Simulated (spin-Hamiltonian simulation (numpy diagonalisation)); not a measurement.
# An O⁻ hole: a simulated EPR spectrum

A spin Hamiltonian for a hole on one oxygen ion (O⁻), solved numerically at 9.5 GHz and averaged over a powder, gives this EPR spectrum. It is a simulation with set parameters, not a fit to a sample.

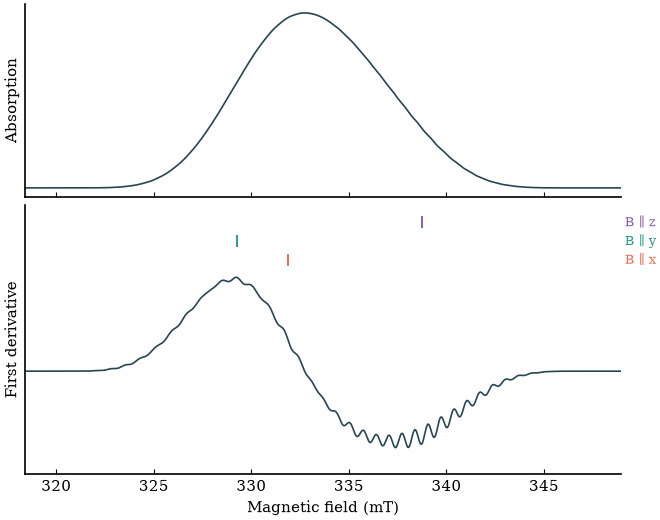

```
                    parameter                                                                value
              electron spin S                                                                  1/2
              g along x, y, z                                               2.0453, 2.0614, 2.0037
   A(¹⁷O) along x, y, z (MHz)                                                     36.5, 36.5, −278
                     isotopes                                                 natural (0.04 % ¹⁷O)
           neighbouring atoms  4 × Al, 19.9 MHz (isotropic) and a dipolar part of 1.50 MHz to ²⁷Al
    microwave frequency (GHz)                                                                  9.5
line width, peak to peak (mT)                                                                 0.46
```

The marks above the curve show where single crystallites absorb with the field along the named axis, hyperfine splitting left out, without the splitting by neighbouring nuclei. By hν = g μ_B B the g values put the signals for fields along x, y and z at 331.9, 329.3 and 338.8 mT, before nuclei split or broaden them. Only 0.04 % of O atoms are ¹⁷O, so its hyperfine splitting of 1.3 to 9.9 mT leaves no more than faint satellites. Four equivalent ²⁷Al neighbours divide every line further into 21, 0.70 mT apart.
